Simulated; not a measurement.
```
In P Bi
1.0
     4.24118    0.00000    0.00000
    -2.12059    3.67297    0.00000
     0.00000    0.00000   19.75159
In P Bi
1 1 2
Direct
  0.33333 0.66667 0.25336
  0.66667 0.33333 0.22783
  0.88889 0.00000 0.55447
  0.55556 0.33333 0.46600
```

PAW files of the earlier set (soft_1).

The calculation used DFT PBE+D3(BJ), scalar-relativistic, plane waves, PAW.

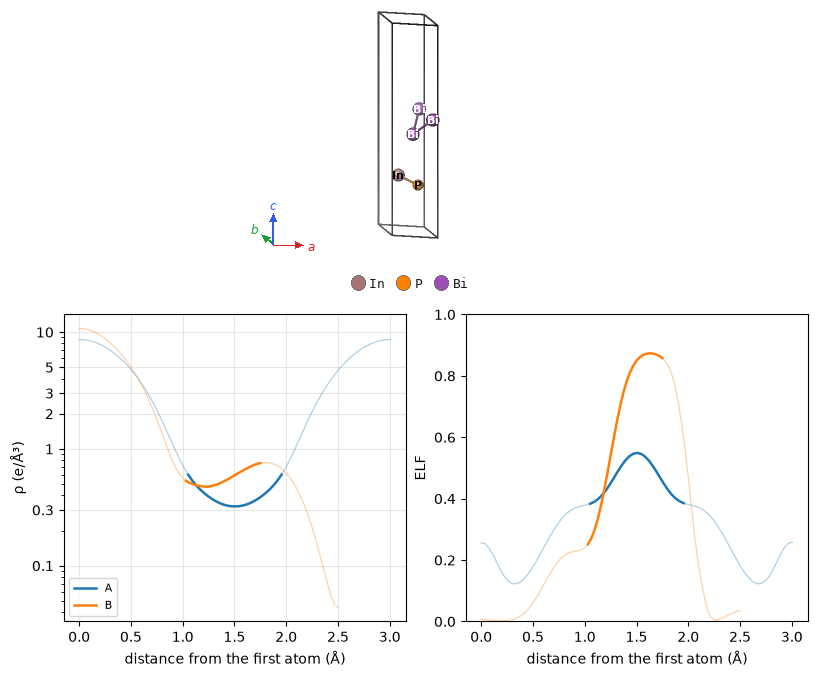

InBi2P (slab). Valence electron density and electron localisation function along straight lines between neighbouring atoms. Thin, pale parts lie inside the atomic spheres. The structure is drawn too.

The density is the valence pseudo-density of a PAW calculation; it isn't the true density close to the nuclei.

Q: Which curve belongs to which contact (Bi–Bi and In–P)? The first atom named is at distance zero.

A: Curve A: Bi–Bi (3.01 Å): ρ is about 0.32 e/Å³ halfway; the ELF reaches about 0.55 near the midpoint. Curve B: In–P (2.50 Å): ρ is about 0.48 e/Å³ halfway; the ELF peaks at about 0.85 in the valence shell of P, 0.9 Å from its nucleus, and is about 0.55 at the midpoint.

Timing: a run of the PBE+D3(BJ) single point behind this (4 atoms in its input) took 27 s of wall time on one thread of Intel Xeon 6975P-C (Granite Rapids), with a peak memory of 0.66 GiB. The host was shared, and the program was a development build.
